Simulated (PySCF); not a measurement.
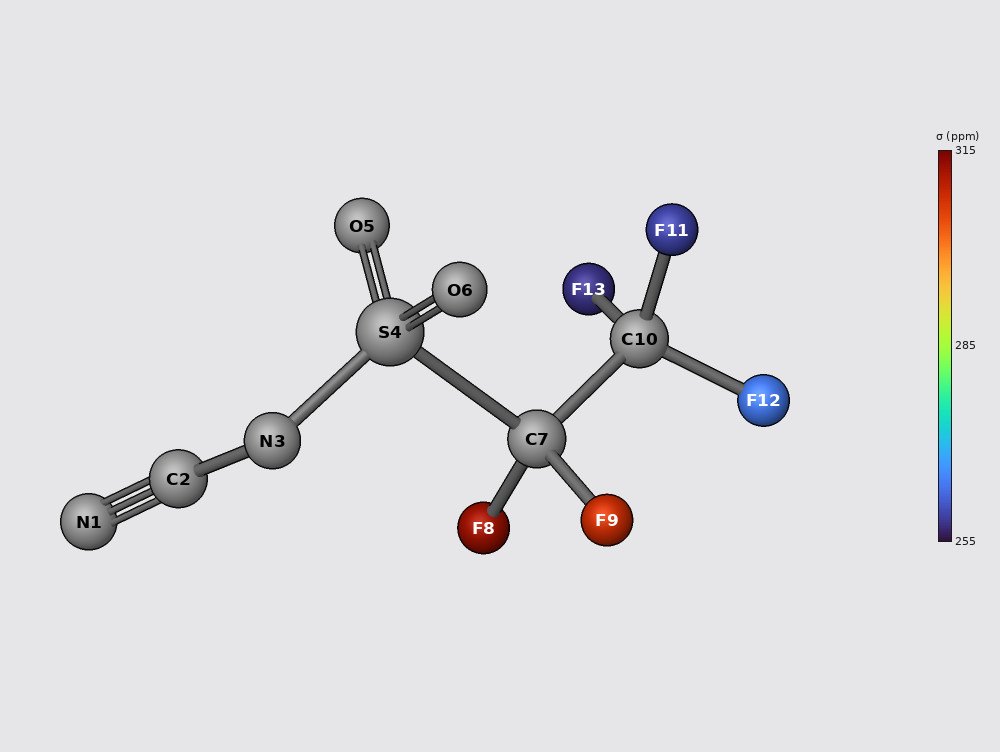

Atoms are coloured by their isotropic NMR shieldings (F only, the others grey). The species has charge −1 and is a spin singlet. The computed structure is the end point of a GFN2-xTB optimisation. No frequency run is at hand to confirm it as a minimum. Level of theory: GIAO PBE0/pcSseg-1 NMR shielding, non-relativistic, gas phase (PySCF 2.14.0).

Q: Which F atom is the most shielded (lowest chemical shift)?

A: F8 (312.1 ppm).

Q: Which F atom is the least shielded (highest chemical shift)?

A: F13 (257.9 ppm).

Q: How wide is the range of F shifts?

A: 54.2 ppm.

Give the isotropic NMR shieldings of the F atoms atom by atom.

```csv
atom,σ (ppm)
F8,312.1
F9,307.7
F11,259.3
F12,264.2
F13,257.9
```

The PBE0/pcSseg-1 NMR shielding run behind this (13 atoms in its input) took 3.2 min of wall time on one thread (processor not recorded).
